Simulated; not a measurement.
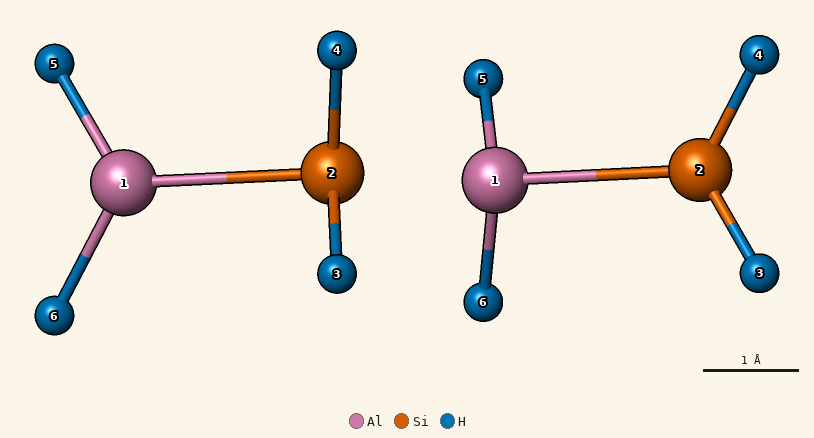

Two geometries of AlSiH4 (charge −1), drawn at one scale. One is the start of a relaxation, the other its converged end. A ball-and-stick model, seen from a free direction.

All numbers below come from RKS PBE-D4/def2-SVPD. (force threshold 0.03 eV/Å; at most 250 steps)

Question: Which of the two is the end point?

Answer: The left one is the relaxed one. The energy falls by 82.8 kJ/mol in 6 geometry steps. Largest force component: 2.8 eV/Å at the start, 0.014 eV/Å at the end. The largest move after the best rigid fit is that of Si2, 0.49 Å. By element the largest moves are Si 0.49 Å, Al 0.44 Å, H 0.29 Å. Near-neighbour distances that change, for instance: Al1–H5 1.520 → 1.643 Å, Si2–H3 1.420 → 1.538 Å, Al1–Si2 2.355 → 2.377 Å. Among the angles between lasting bonds that change: Al1–Si2–H3 123.7° → 105.9°, Si2–Al1–H5 108.9° → 123.7°, H3–Si2–H4 109.2° → 100.7°.

The run behind this (6 atoms in its input) took 7.5 s (wall time) on 2 threads of Arm Neoverse V1. The command was `dft run in.yaml --threads 2 --pin off --events-out ev --progress --plain --max-ram 4352MiB`. The host was shared, so the time is rough. The program was a development build.
